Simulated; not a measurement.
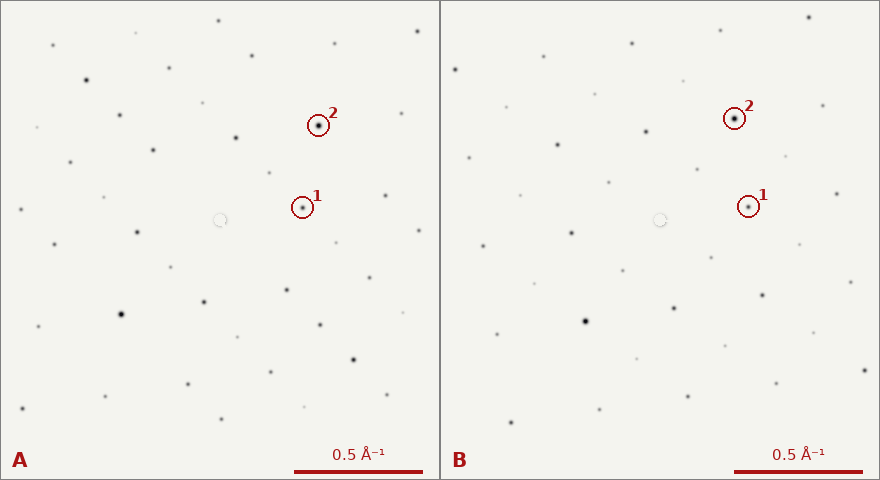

Kinematic electron diffraction patterns (300 kV, B = 0.5 Å², same scale) along [110] of the run's own cell, for the start and the end of one relaxation of Na3HF8 with the program, DFT, PAW plane waves, r2scan. k mesh 5×5×5. The start is a generated model structure, and the relaxation ends in the nearest stationary point of its symmetry, not necessarily the ground state. Spot 1 is -1 1 -1 and spot 2 is -2 2 0 in both.

Start structure:

```
H Na F
1.0
     0.00000    5.26627    0.00000
     5.26627    0.00000    0.00000
     2.63313    2.63313   -5.25860
H Na F
1 3 8
Direct
  0.00000 0.00000 0.00000
  0.75000 0.25000 0.50000
  0.25000 0.75000 0.50000
  0.50000 0.50000 0.00000
  0.34890 0.34890 0.77480
  0.34890 0.87630 0.77480
  0.87630 0.87630 0.77480
  0.87630 0.34890 0.77480
  0.65110 0.12370 0.22520
  0.65110 0.65110 0.22520
  0.12370 0.65110 0.22520
  0.12370 0.12370 0.22520
```

Which pattern belongs to the start structure, and which to the relaxed one?

Answer. A is the start: its cell gives d(1) = 3.039 Å, d(2) = 1.862 Å and an angle of 35.3°. B is the relaxed structure, with d(1) = 2.845 Å (-6.4 %), d(2) = 2.022 Å (+8.6 %) and 45.3°.

Name reflections whose intensity changes strongly on relaxation.

Answer. 0 0 1 comes into sight.

What did the relaxation do to the structure and the energy?

Answer. The volume changed by -10.2 % to 10.91 Å³ an atom; with the mean shift removed, the atoms moved by up to 0.09 Å relative to the cell; the space group stayed I4/mmm (No. 139); the free energy fell by 220 meV an atom. Relaxed cell: a = 5.720 Å, b = 5.720 Å, c = 5.690 Å, α = 59.83°, β = 59.83°, γ = 90.00°.

Run time: the run behind this (12 atoms in its input) needed 82 s of wall time on 2 threads (processor not recorded). Launch command: `dft run input.yaml --threads 2 --pin off --max-ram 2560MiB --backend cpu --events-out ev --progress --plain --runs-dir out`. The program was a development build.
